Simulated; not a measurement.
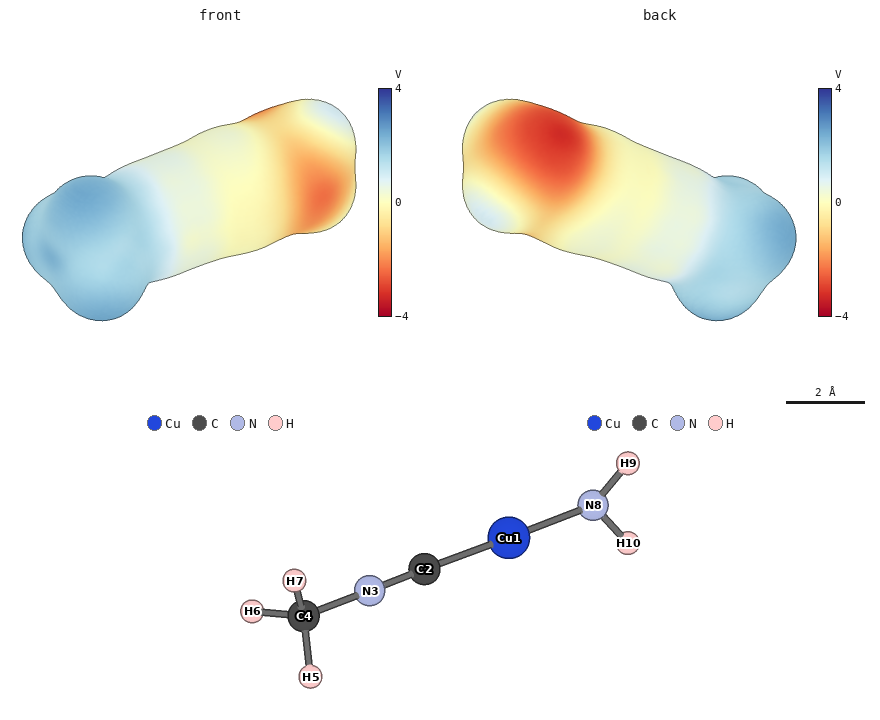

C$_{2}$H$_{5}$CuN$_{2}$. The electrostatic potential painted on the density surface at 0.004 e/bohr³, seen from the front and from behind; the colour scale runs from red (negative) to blue (positive). The bare structure is drawn below in the same view.

Geometry: r2SCAN-D4/def2-SVP.

All numbers below come from RKS PBE0-D4/def2-TZVP.

The calculation's input:

```
crystal:
  periodic: [false, false, false]
  atoms:
    - {symbol: Cu, position_ang: [0.005364, 0.096795, -1.686062]}
    - {symbol: C, position_ang: [0.001747, 0.072127, 0.092175]}
    - {symbol: N, position_ang: [-0.000617, 0.021878, 1.270718]}
    - {symbol: C, position_ang: [-0.007028, -0.016579, 2.674928]}
    - {symbol: H, position_ang: [-0.740608, -0.755197, 3.035023]}
    - {symbol: H, position_ang: [-0.269725, 0.971093, 3.087018]}
    - {symbol: H, position_ang: [0.988415, -0.300321, 3.050676]}
    - {symbol: N, position_ang: [0.009550, 0.157551, -3.483242]}
    - {symbol: H, position_ang: [0.824764, -0.135679, -4.019065]}
    - {symbol: H, position_ang: [-0.811872, -0.111668, -4.022180]}
basis:
  gaussian: {orbitals: def2-TZVP, initial_orbitals: start.molden}
hamiltonian: {xc: pbe0, dispersion: d4}
scf: {omitted_lower_state_checks: [starts]}
output: {orbitals: {seedname: orbitals}}
```

Run with:

```sh
dft run in.yaml --threads 4 --pin off --events-out ev --progress --plain --max-ram 3916MiB
```

Which sites attract a positive test charge, and which a negative one?

A positive charge is drawn to the negative regions and a negative charge to the positive ones. The most negative region (about −3.2 V, or −74 kcal/mol for a unit charge) lies over N8, the most positive (about +2.4 V, or +55 kcal/mol for a unit charge) over H5, H6 and H7. N8 is a likely acceptor of a hydrogen bond.

Time and hardware: the PBE0-D4/def2-TZVP single point behind this (10 atoms in its input) took 3.7 s of wall time on 4 threads of AMD EPYC 7R43. The host was shared, and the program was a development build.
